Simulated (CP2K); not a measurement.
# 2-methylthiopyridine: bond lengths and angles

2-methylthiopyridine (C₆H₇NS), its geometry optimised with PBE in CP2K. Hydrogen atoms carry no label.

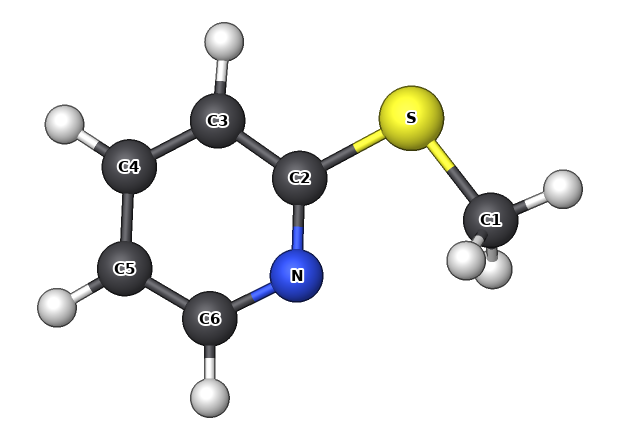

All atoms other than hydrogen lie in one plane, to within 0.01 Å. Among the bonds without hydrogen the shortest is a C–N bond with 1.342 Å, the longest a C–S bond with 1.805 Å.

```
 bond  length (Å)
 C1–S       1.805
 S–C2       1.764
C2–C3       1.412
 C2–N       1.342
C3–C4       1.387
C4–C5       1.402
C5–C6       1.392
 C6–N       1.349
```

| angle | degrees |
| --- | --- |
| C1–S–C2 | 100.8 |
| S–C2–C3 | 117.7 |
| S–C2–N | 119.1 |
| C3–C2–N | 123.2 |
| C2–C3–C4 | 118.4 |
| C3–C4–C5 | 119.2 |
| C4–C5–C6 | 118.0 |
| C5–C6–N | 124.1 |
| C2–N–C6 | 117.1 |

Measured cost: 3 min on 2 threads of Arm Neoverse V2, shared host (CP2K, relaxation, PBE, C6H7NS, 15 atoms, basis TZV2P-MOLOPT).
